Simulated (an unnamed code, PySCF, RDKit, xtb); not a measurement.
# Which structure has the formula C3H5LiZn?, part 2 of 3

Only the formula C3H5LiZn is given. Aim: find the structure of lowest free energy at 298.15 K, then its properties.

xtb, the unnamed code and PySCF; isolated molecules.

### 6 Relaxing the best candidates

6 candidates are relaxed at B3LYP/6-31G* (chosen among the lowest in one piece). The first, c134ar:

The input, input.yaml:

```yaml
crystal:
  periodic: [false, false, false]
  atoms:
    - {symbol: C, position_ang: [-0.863514, -1.442100, -0.518969]}
    - {symbol: C, position_ang: [-0.440679, -0.394187, 0.333354]}
    - {symbol: C, position_ang: [0.449913, -0.499767, 1.400297]}
    - {symbol: Li, position_ang: [1.234320, -1.398866, -0.336880]}
    - {symbol: Zn, position_ang: [0.510484, -2.203505, -2.726384]}
    - {symbol: H, position_ang: [-0.914127, -2.461802, -0.098642]}
    - {symbol: H, position_ang: [-1.643491, -1.232211, -1.258735]}
    - {symbol: H, position_ang: [-0.669550, 0.628029, -0.007063]}
    - {symbol: H, position_ang: [0.579310, -1.468927, 1.909567]}
    - {symbol: H, position_ang: [0.747340, 0.383151, 1.970376]}
basis:
  gaussian:
    orbitals: 6-31G_st_-spherical.json
scf:
  lower_state_search: "off"
hamiltonian:
  xc: {name: B3LYP}
relax:
  f_tol: 0.003
```

The basis set 6-31G* is read from a file made from the Basis Set Exchange's data (not shown).

Started as:

```console
dft run input.yaml --threads 2 --pin off --max-ram 4350MiB --events-out events.jsonl --progress --plain --runs-dir runs
```

Standard output:

```text
Warning: RAYON_NUM_THREADS=2 ignored (pool sized by the plan → 2); use --threads N
The last accepted step is kept in runs//last_step.txt (removed where the run ends without a failure and the disk answers)
Functional definition: B3LYP
  name "B3LYP"
  parameter a0 = 0.2
  parameter ax = 0.72
  parameter ac = 0.81
  exchange = (1 - a0 - ax)*slater_x + ax*b88_x + a0*exact_x
  correlation = (1 - ac)*vwn_rpa_c + ac*lyp_c
these checks for a lower state are left out or cut short: stability, starts, cluster_reference, orbital_swaps, neighbouring_geometries, increment
1155 factors; integrals over basis functions are off by at most 3.8e-4 eV
mean field evaluation 1: about -51797.5118 eV, gradient 6.4e1 eV
mean field evaluation 2: about -51734.4875 eV, gradient 1.4e2 eV
mean field evaluation 4: about -51807.5270 eV, gradient 2.0e1 eV
mean field evaluation 8: about -51808.5704 eV, gradient 1.3e-1 eV
mean field evaluation 16: about -51808.6026 eV, gradient 8.8e-5 eV
mean field -51808.60258991 eV, -1903.9310280472 hartree, gradient 6.6e-6 eV, S^2 0.000000; 0 other end points of the search recorded, 0 dependent functions left out
the calculation of the forces begins
reference -51808.60287643 eV, -1903.9310385766 hartree; 28, 28 occupied and 72, 72 virtual orbitals, 1155 factors
relax step   1: F+E_penalty+E_count = -51808.60258991 eV  Δ(F+E_penalty+E_count) = +0.000e0 eV  max|allowed force component| = 4.903e-1 eV/Å  Δτ_max = 0.0000 Å  (17 SCF iters, accepted)
these checks for a lower state are left out or cut short: stability, starts, cluster_reference, orbital_swaps, neighbouring_geometries, increment
1155 factors; integrals over basis functions are off by at most 3.7e-4 eV
mean field -51808.69762650 eV, -1903.9345205774 hartree, gradient 4.1e-6 eV, S^2 0.000000; 0 other end points of the search recorded, 0 dependent functions left out
the calculation of the forces begins
reference -51808.69791194 eV, -1903.9345310672 hartree; 28, 28 occupied and 72, 72 virtual orbitals, 1155 factors
relax step   2: F+E_penalty+E_count = -51808.69762650 eV  Δ(F+E_penalty+E_count) = -9.504e-2 eV  max|allowed force component| = 1.758e-1 eV/Å  Δτ_max = 0.1901 Å  (20 SCF iters, accepted)
these checks for a lower state are left out or cut short: stability, starts, cluster_reference, orbital_swaps, neighbouring_geometries, increment
1155 factors; integrals over basis functions are off by at most 3.7e-4 eV
mean field evaluation 32: about -51808.7026 eV, gradient 3.9e-4 eV
mean field -51808.70255110 eV, -1903.9347015529 hartree, gradient 2.4e-6 eV, S^2 0.000000; 0 other end points of the search recorded, 0 dependent functions left out
the calculation of the forces begins
reference -51808.70283645 eV, -1903.9347120394 hartree; 28, 28 occupied and 72, 72 virtual orbitals, 1155 factors
relax step   3: F+E_penalty+E_count = -51808.70255110 eV  Δ(F+E_penalty+E_count) = -4.925e-3 eV  max|allowed force component| = 1.454e-1 eV/Å  Δτ_max = 0.0405 Å  (21 SCF iters, accepted)
[... 5 lines left out ...]
relax step   4: F+E_penalty+E_count = -51808.70454689 eV  Δ(F+E_penalty+E_count) = -1.996e-3 eV  max|allowed force component| = 4.386e-2 eV/Å  Δτ_max = 0.0317 Å  (21 SCF iters, accepted)
[... 5 lines left out ...]
relax step   5: F+E_penalty+E_count = -51808.70545899 eV  Δ(F+E_penalty+E_count) = -9.121e-4 eV  max|allowed force component| = 2.351e-2 eV/Å  Δτ_max = 0.0296 Å  (21 SCF iters, accepted)
[... 5 lines left out ...]
relax step   6: F+E_penalty+E_count = -51808.70557230 eV  Δ(F+E_penalty+E_count) = -1.133e-4 eV  max|allowed force component| = 1.630e-2 eV/Å  Δτ_max = 0.0079 Å  (15 SCF iters, accepted)
[... 5 lines left out ...]
relax step   7: F+E_penalty+E_count = -51808.70557523 eV  Δ(F+E_penalty+E_count) = -2.934e-6 eV  max|allowed force component| = 1.551e-2 eV/Å  Δτ_max = 0.0080 Å  (15 SCF iters, accepted)
[... 6 lines left out ...]
relax step   8: F+E_penalty+E_count = -51808.70558798 eV  Δ(F+E_penalty+E_count) = -1.275e-5 eV  max|allowed force component| = 1.084e-2 eV/Å  Δτ_max = 0.0065 Å  (14 SCF iters, accepted)
[... 5 lines left out ...]
relax step   9: F+E_penalty+E_count = -51808.70557037 eV  Δ(F+E_penalty+E_count) = +1.761e-5 eV  max|allowed force component| = 2.516e-2 eV/Å  Δτ_max = 0.0055 Å  (14 SCF iters, rejected (line search))
these checks for a lower state are left out or cut short: stability, starts, cluster_reference, orbital_swaps, neighbouring_geometries, increment
1155 factors; integrals over basis functions are off by at most 3.7e-4 eV
mean field -51808.70562607 eV, -1903.9348145563 hartree, gradient 1.4e-6 eV, S^2 0.000000; 0 other end points of the search recorded, 0 dependent functions left out
the calculation of the forces begins
reference -51808.70590977 eV, -1903.9348249819 hartree; 28, 28 occupied and 72, 72 virtual orbitals, 1155 factors
relax step  10: F+E_penalty+E_count = -51808.70562607 eV  Δ(F+E_penalty+E_count) = -3.810e-5 eV  max|allowed force component| = 1.706e-3 eV/Å  Δτ_max = 0.0027 Å  (14 SCF iters, accepted)
Total energy: -51808.70590977 eV, -1903.9348249819 hartree
Atom 0 at    -0.875706    -1.458625    -0.546874 Å, force     0.000895     0.001706     0.000735 eV/Å
Atom 1 at    -0.443183    -0.409434     0.312342 Å, force    -0.001122     0.001219    -0.000969 eV/Å
Atom 2 at     0.444293    -0.522489     1.373747 Å, force    -0.000064    -0.000376    -0.000220 eV/Å
Atom 3 at     1.257138    -1.372125    -0.398085 Å, force     0.000583    -0.000110     0.000939 eV/Å
Atom 4 at     0.552906    -2.113381    -2.507513 Å, force    -0.000149    -0.000755    -0.001219 eV/Å
Atom 5 at    -0.950523    -2.460529    -0.107395 Å, force     0.000159    -0.000745     0.000249 eV/Å
Atom 6 at    -1.697564    -1.235505    -1.225850 Å, force     0.000029    -0.000169     0.000760 eV/Å
Atom 7 at    -0.647754     0.606475    -0.036344 Å, force    -0.000041     0.000126    -0.000071 eV/Å
Atom 8 at     0.571939    -1.479491     1.886448 Å, force     0.000316    -0.000527    -0.000213 eV/Å
Atom 9 at     0.778461     0.354920     1.916444 Å, force    -0.000606    -0.000369     0.000008 eV/Å
Dipole moment:     0.063335     0.010373     0.057461 e Å
Checks for a lower state left out: stability, starts, cluster_reference, orbital_swaps, neighbouring_geometries, increment
```

Run time: 29 s. Hardware: 2 threads of Arm Neoverse V1, shared host.

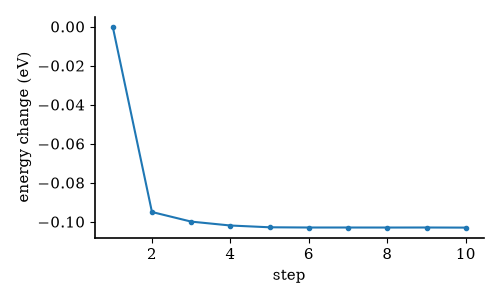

Energy along the run, all evaluated steps.

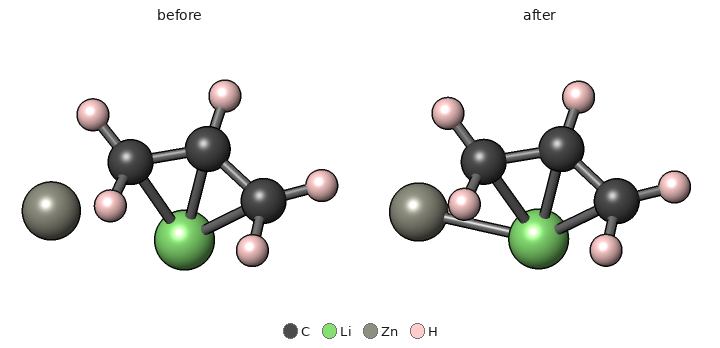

Before and after, at one scale.

After the run. Bond lengths: C1–C2 1.423 Å, C2–C3 1.388 Å, C1–Li4 2.140 Å, C2–Li4 2.079 Å, C3–Li4 2.126 Å, Li4–Zn5 2.344 Å, C1–H6 1.097 Å, C1–H7 1.089 Å, C2–H8 1.093 Å, C3–H9 1.093 Å, C3–H10 1.084 Å. Some angles: C1–C2–C3 126.6°, C1–C2–Li4 72.6°, C3–C2–Li4 72.6°, C2–C1–Li4 68.0°, C2–C3–Li4 68.9°, C1–Li4–C2 39.4°, C1–Li4–C3 72.1°, C1–Li4–Zn5 68.0°, C2–Li4–C3 38.5°, C2–Li4–Zn5 102.0°.

### 7 After refinement

| label | spin | r2SCAN-D4/def2-SVP (kcal/mol) | B3LYP/6-31G*, relaxed (kcal/mol) | time | note |
| --- | --- | --- | --- | --- | --- |
| c134ar | singlet | -5.7 | 0.0 | 29 s |  |
| c423 | singlet | 0.0 | 1.7 | 42 s | rearranged to [Li]1[CH2][CH][CH2][Zn]1 ‡ |
| c328ar | singlet | 3.8 | 8.1 | 20 s |  |
| c675a | singlet | 6.8 | 12.7 | 45 s | fell apart ([CH2]1[Li]2[CH2][CH]12.[Zn] ‡) |
| c172ar | singlet | 8.6 | 13.0 | 36 s | rearranged to [CH3][CH][CH]1[Li][Zn]1 ‡ |
| c610a | singlet | 13.8 | 13.0 | 56 s | same minimum as c172ar |

‡ marks the bonded skeleton alone, with all bonds drawn single: no Lewis structure was assigned that passes a check against the bond lengths.

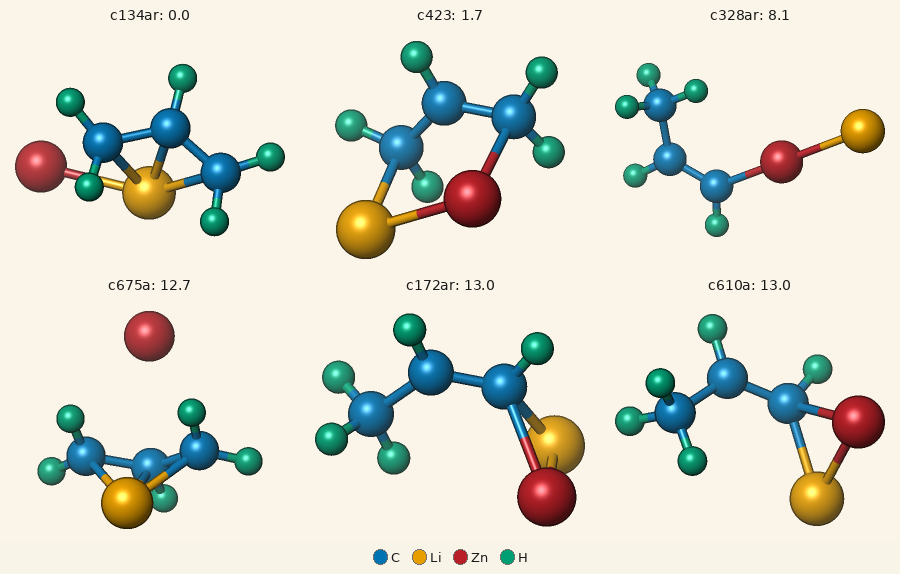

The relaxed structures, with energies at B3LYP/6-31G* in kcal/mol.

### 8 Are they minima? Harmonic frequencies

The lowest few in one piece go on as finalists (c675a, c172ar drop out). Harmonic vibrations at B3LYP/6-31G* test each finalist and give the zero-point energy and the thermal terms. The first, c134ar:

The input, input.yaml:

```yaml
crystal:
  periodic: [false, false, false]
  atoms:
    - {symbol: C, position_ang: [-0.875706, -1.458625, -0.546874]}
    - {symbol: C, position_ang: [-0.443183, -0.409434, 0.312342]}
    - {symbol: C, position_ang: [0.444293, -0.522489, 1.373747]}
    - {symbol: Li, position_ang: [1.257138, -1.372125, -0.398085]}
    - {symbol: Zn, position_ang: [0.552906, -2.113381, -2.507513]}
    - {symbol: H, position_ang: [-0.950523, -2.460529, -0.107395]}
    - {symbol: H, position_ang: [-1.697564, -1.235505, -1.225850]}
    - {symbol: H, position_ang: [-0.647754, 0.606475, -0.036344]}
    - {symbol: H, position_ang: [0.571939, -1.479491, 1.886448]}
    - {symbol: H, position_ang: [0.778461, 0.354920, 1.916444]}
basis:
  gaussian:
    orbitals: 6-31G_st_-spherical.json
hamiltonian:
  xc: {name: B3LYP}
scf:
  lower_state_search: off
phonons: {}
```

The basis set 6-31G* is read from a file made from the Basis Set Exchange's data (not shown).

Started as:

```console
dft run input.yaml --threads 2 --pin off --max-ram 4350MiB --events-out events.jsonl --progress --plain --runs-dir runs
```

Standard output, cut to the lines that bear on the results:

```text
Warning: RAYON_NUM_THREADS=2 ignored (pool sized by the plan → 2); use --threads N
[... 2 set-up lines as earlier in the session ...]
[...]
1155 factors; integrals over basis functions are off by at most 3.7e-4 eV
[...]
mean field -51808.70563238 eV, -1903.9348147879 hartree, gradient 5.1e-6 eV, S^2 0.000000; 0 other end points of the search recorded, 0 dependent functions left out
[...]
Atom 9 at     0.778461     0.354920     1.916444 Å, force    -0.000625    -0.000379    -0.000006 eV/Å
Dipole moment:     0.063335     0.010372     0.057462 e Å
Vibrations: 83.57 104.82 197.12 333.39 424.95 457.08 539.93 593.37 718.98 731.92 863.30 959.11 1016.02 1053.64 1249.36 1287.75 1441.80 1512.41 1586.81 3068.47 3111.44 3121.38 3175.99 3237.72 cm⁻¹, zero-point energy 1.913715 eV
Checks for a lower state left out: stability, starts, cluster_reference, orbital_swaps, neighbouring_geometries, increment
```

It took 2.6 min on 2 threads of Arm Neoverse V1, shared host.

### 9 Thermal terms of the finalists

At 298.15 K and 1 atm, ideal gas, rigid rotor and harmonic oscillator:

| label | SMILES | spin | point group | lowest mode (cm⁻¹) | zero-point (kcal/mol) | G − E (kcal/mol) |
| --- | --- | --- | --- | --- | --- | --- |
| c134ar | [Zn][Li]12[CH2][CH]1[CH2]2 ‡ | singlet | C1 | 84 | 44.1 | 24.2 |
| c423 | [Li]1[CH2][CH][CH2][Zn]1 ‡ | singlet | C1 | 102 | 44.1 | 24.4 |
| c328ar | [Li][Zn]/[CH]=C\C | singlet | Cs | 58 | 44.2 | 23.8 |

Chiral structures get −RT ln 2 for their mirror image.

‡ marks the bonded skeleton alone, with all bonds drawn single: no Lewis structure was assigned that passes a check against the bond lengths.

### 10 Last filter: a higher level

Each finalist gets a single point at CCSD(T)/def2-SVP + MP2/def2-TZVPP - MP2/def2-SVP.

c134ar, CCSD(T)/def2-SVP:

Changes to input.yaml since step 8:

```diff
@@ -1 +1,3 @@
+basis:
+  gaussian: {orbitals: def2-SVP}
 crystal:
@@ -13,9 +15,2 @@
     - {symbol: H, position_ang: [0.778461, 0.354920, 1.916444]}
-basis:
-  gaussian:
-    orbitals: 6-31G_st_-spherical.json
-hamiltonian:
-  xc: {name: B3LYP}
-scf:
-  lower_state_search: off
-phonons: {}
+correlation: {method: ccsd_t, frozen_orbitals: {Li: 0, H: 0, C: 1, Zn: 5}}
```

Started as:

```console
dft run input.yaml --threads 2 --pin off --max-ram 4350MiB --events-out events.jsonl --progress --plain --runs-dir runs
```

Standard output, cut to the lines that bear on the results:

```text
Warning: RAYON_NUM_THREADS=2 ignored (pool sized by the plan → 2); use --threads N
Functional definition: HF
  name "HF"
[...]
1124 factors; integrals over basis functions are off by at most 1.2e-3 eV
[...]
mean field -51739.22324068 eV, -1901.3813839898 hartree, gradient 1.4e-6 eV, S^2 0.000000; 0 other end points of the search recorded, 0 dependent functions left out; unrestricted orbitals would lower it
8 core orbitals not correlated: weight in the atoms' cores, before any rotation towards them, 1.000 or more for the frozen orbitals, at most 0.000 for the correlated occupied ones
reference -51739.22324068 eV, -1901.3813839898 hartree; 20, 20 occupied and 79, 79 virtual orbitals, 1124 factors
second order -21.70410845 eV of doubles, -0.00000000 eV of singles
cycle   1  -21.23550275 eV  change    4.7e-1 eV  update   1.3e-1
[...]
cycle  11  -22.06084202 eV  change    4.3e-5 eV  update   2.2e-5
perturbative correction -0.80099769 eV, -0.0294361222 hartree
Total energy: -51762.08508039 eV, -1902.2215411028 hartree
```

It took 19 s on 2 threads of Arm Neoverse V1, shared host.

### 11 c134ar at MP2/def2-TZVPP

Changes to input.yaml since step 10:

```diff
@@ -1,3 +1 @@
-basis:
-  gaussian: {orbitals: def2-SVP}
 crystal:
@@ -15,2 +13,4 @@
     - {symbol: H, position_ang: [0.778461, 0.354920, 1.916444]}
-correlation: {method: ccsd_t, frozen_orbitals: {Li: 0, H: 0, C: 1, Zn: 5}}
+basis:
+  gaussian: {orbitals: def2-TZVPP}
+correlation: {method: mp2, frozen_orbitals: {Li: 0, H: 0, C: 1, Zn: 5}}
```

Started as:

```console
dft run input.yaml --threads 2 --pin off --max-ram 4350MiB --events-out events.jsonl --progress --plain --runs-dir runs
```

Standard output, cut to the lines that bear on the results:

```text
Warning: RAYON_NUM_THREADS=2 ignored (pool sized by the plan → 2); use --threads N
[... 2 set-up lines as earlier in the session ...]
[...]
1551 factors; integrals over basis functions are off by at most 7.7e-4 eV
[...]
mean field -51749.57273673 eV, -1901.7617209546 hartree, gradient 3.6e-6 eV, S^2 0.000000; 1 other end points of the search recorded, 0 dependent functions left out; unrestricted orbitals would lower it
8 core orbitals not correlated: weight in the atoms' cores, before any rotation towards them, 1.000 or more for the frozen orbitals, at most 0.000 for the correlated occupied ones
reference -51749.57273673 eV, -1901.7617209546 hartree; 20, 20 occupied and 218, 218 virtual orbitals, 1551 factors
second order -37.80113258 eV of doubles, -0.00000000 eV of singles
Total energy: -51787.37386931 eV, -1903.1508869543 hartree
```

Wall time 9.6 s (2 threads of Arm Neoverse V1, shared host); peak memory 0.64 GiB.

### 12 c423 at CCSD(T)/def2-SVP

The input, input.yaml:

```yaml
crystal:
  periodic: [false, false, false]
  atoms:
    - symbol: C
      position_ang: [-0.785331, -0.354802, 1.216576]
    - symbol: C
      position_ang: [-0.416754, 0.619283, 0.279547]
    - symbol: C
      position_ang: [0.352290, 0.461032, -0.890350]
    - symbol: Li
      position_ang: [1.119328, -0.658151, 2.296768]
    - symbol: Zn
      position_ang: [2.180441, 0.138078, 0.289028]
    - symbol: H
      position_ang: [0.404806, 1.305198, -1.573847]
    - symbol: H
      position_ang: [0.335132, -0.512252, -1.386572]
    - symbol: H
      position_ang: [-0.600560, 1.653961, 0.583275]
    - symbol: H
      position_ang: [-1.491973, -0.078151, 1.998366]
    - symbol: H
      position_ang: [-0.848980, -1.397105, 0.893140]
basis:
  gaussian:
    orbitals: def2-SVP
correlation:
  method: ccsd_t
  frozen_orbitals: {Li: 0, H: 0, C: 1, Zn: 5}
```

Started as:

```console
dft run input.yaml --threads 2 --pin off --max-ram 4350MiB --events-out events.jsonl --progress --plain --runs-dir runs
```

Standard output, cut to the lines that bear on the results:

```text
Warning: RAYON_NUM_THREADS=2 ignored (pool sized by the plan → 2); use --threads N
[... 2 set-up lines as earlier in the session ...]
[...]
1123 factors; integrals over basis functions are off by at most 1.4e-3 eV
[...]
mean field -51739.02623371 eV, -1901.3741441171 hartree, gradient 2.1e-6 eV, S^2 0.000000; 0 other end points of the search recorded, 0 dependent functions left out
8 core orbitals not correlated: weight in the atoms' cores, before any rotation towards them, 1.000 or more for the frozen orbitals, at most 0.000 for the correlated occupied ones
reference -51739.02623371 eV, -1901.3741441171 hartree; 20, 20 occupied and 79, 79 virtual orbitals, 1123 factors
second order -21.75774564 eV of doubles, -0.00000000 eV of singles
cycle   1  -21.21011492 eV  change    5.5e-1 eV  update   1.3e-1
[...]
cycle  12  -22.05198925 eV  change   -1.2e-5 eV  update   2.1e-5
perturbative correction -0.82030757 eV, -0.0301457470 hartree
Total energy: -51761.89853053 eV, -1902.2146855218 hartree
```

Run time: 20 s. Hardware: 2 threads of Arm Neoverse V1, shared host.

For c134ar the log finds that unrestricted Hartree-Fock orbitals lie lower, a sign to watch the closed-shell reference there.

### 13 The ranking

Energies in kcal/mol from c134ar; G adds the thermal terms to the CCSD(T)/def2-SVP + MP2/def2-TZVPP - MP2/def2-SVP energy.

| label | SMILES | spin | B3LYP/6-31G* | HF/def2-SVP | MP2/def2-SVP | CCSD(T)/def2-SVP + MP2/def2-TZVPP - MP2/def2-SVP | G | share at equilibrium | T1 |
| --- | --- | --- | --- | --- | --- | --- | --- | --- | --- |
| c134ar | [Zn][Li]12[CH2][CH]1[CH2]2 ‡ | singlet | 0.0 | 0.0 | 0.0 | 0.0 | 0.0 | 99.9 % | 0.013 |
| c423 | [Li]1[CH2][CH][CH2][Zn]1 ‡ | singlet | 1.7 | 4.5 | 3.3 | 4.2 | 4.4 | 0.1 % | 0.015 |
| c328ar | [Li][Zn]/[CH]=C\C | singlet | 8.1 | 0.8 | 5.6 | 8.3 | 7.9 | < 0.1 % | 0.012 |

‡ marks the bonded skeleton alone, with all bonds drawn single: no Lewis structure was assigned that passes a check against the bond lengths.

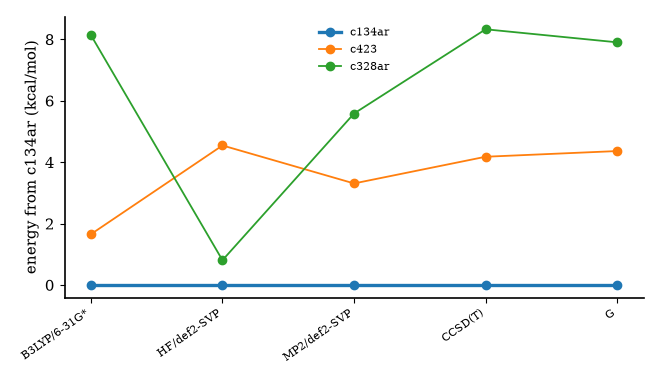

The finalists at each level, measured from c134ar.

Lowest found: c134ar, `[Zn][Li]12[CH2][CH]1[CH2]2` ‡, a singlet of point group C1. Bond lengths: C1–C2 1.423 Å, C2–C3 1.388 Å, C1–Li4 2.140 Å, C2–Li4 2.079 Å, C3–Li4 2.126 Å, Li4–Zn5 2.344 Å, C1–H6 1.097 Å, C1–H7 1.089 Å, C2–H8 1.093 Å, C3–H9 1.093 Å, C3–H10 1.084 Å. Some angles: C1–C2–C3 126.6°, C1–C2–Li4 72.6°, C3–C2–Li4 72.6°, C2–C1–Li4 68.0°, C2–C3–Li4 68.9°, C1–Li4–C2 39.4°, C1–Li4–C3 72.1°, C1–Li4–Zn5 68.0°, C2–Li4–C3 38.5°, C2–Li4–Zn5 102.0°.

```xyz
10

C    -0.8757   -1.4586   -0.5469
C    -0.4432   -0.4094    0.3123
C     0.4443   -0.5225    1.3737
Li    1.2571   -1.3721   -0.3981
Zn    0.5529   -2.1134   -2.5075
H    -0.9505   -2.4605   -0.1074
H    -1.6976   -1.2355   -1.2259
H    -0.6478    0.6065   -0.0363
H     0.5719   -1.4795    1.8864
H     0.7785    0.3549    1.9164
```

‡ marks the bonded skeleton alone, with all bonds drawn single: no Lewis structure was assigned that passes a check against the bond lengths.

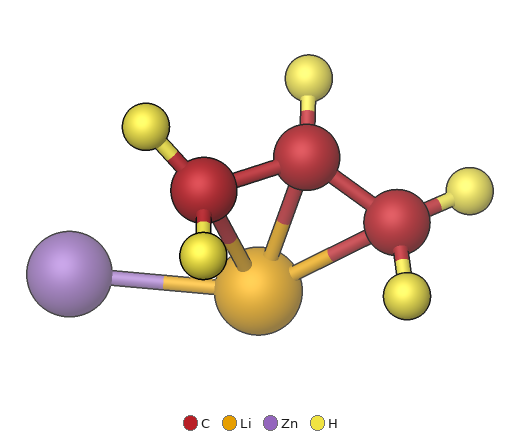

The lowest structure found, seen from a chosen angle (carbon red, lithium amber, zinc purple, hydrogen yellow).

### 14 Density, orbitals and dipole (PBE0/def2-TZVPD)

The input, input.yaml:

```yaml
basis:
  gaussian:
    orbitals: def2-TZVPD
crystal:
  periodic: [false, false, false]
  atoms:
    - {symbol: C, position_ang: [-0.875706, -1.458625, -0.546874]}
    - {symbol: C, position_ang: [-0.443183, -0.409434, 0.312342]}
    - {symbol: C, position_ang: [0.444293, -0.522489, 1.373747]}
    - {symbol: Li, position_ang: [1.257138, -1.372125, -0.398085]}
    - {symbol: Zn, position_ang: [0.552906, -2.113381, -2.507513]}
    - {symbol: H, position_ang: [-0.950523, -2.460529, -0.107395]}
    - {symbol: H, position_ang: [-1.697564, -1.235505, -1.225850]}
    - {symbol: H, position_ang: [-0.647754, 0.606475, -0.036344]}
    - {symbol: H, position_ang: [0.571939, -1.479491, 1.886448]}
    - {symbol: H, position_ang: [0.778461, 0.354920, 1.916444]}
hamiltonian:
  xc: {name: PBE0}
output: {forces: true, orbitals: {seedname: orbitals}}
```

Started as:

```console
dft run input.yaml --threads 2 --pin off --max-ram 4350MiB --events-out events.jsonl --progress --plain --runs-dir runs
```

Standard output, cut to the lines that bear on the results:

```text
Warning: RAYON_NUM_THREADS=2 ignored (pool sized by the plan → 2); use --threads N
Functional definition: PBE0
  name "PBE0"
[...]
1479 factors; their error is unknown
[...]
mean field -51806.13841320 eV, -1903.8404712234 hartree, gradient 1.3e-5 eV, S^2 0.000000; 0 other end points of the search recorded, 0 dependent functions left out
[...]
reference -51806.13845919 eV, -1903.8404729133 hartree; 28, 28 occupied and 196, 196 virtual orbitals, 1479 factors
[...]
Atom 5 at    -0.950523    -2.460529    -0.107395 Å, force     0.055334     0.085953    -0.056103 eV/Å
Atom 6 at    -1.697564    -1.235505    -1.225850 Å, force     0.109122     0.000990     0.027866 eV/Å
Atom 7 at    -0.647754     0.606475    -0.036344 Å, force    -0.010585    -0.092094     0.060325 eV/Å
Atom 8 at     0.571939    -1.479491     1.886448 Å, force     0.017291     0.064885    -0.081191 eV/Å
Atom 9 at     0.778461     0.354920     1.916444 Å, force    -0.050417    -0.069383    -0.072422 eV/Å
Dipole moment:     0.133565    -0.002663     0.043138 e Å
```

It took 10 s on 2 threads of Arm Neoverse V1, shared host; peak memory 0.64 GiB.

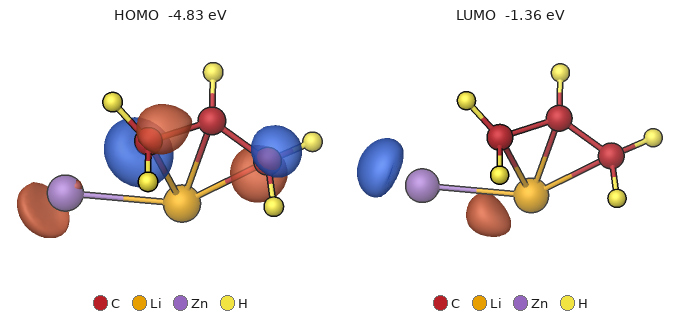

Frontier orbitals of this run, surfaces at ±0.2 Å^-3/2.

(Part 2 of 3 ends here.)
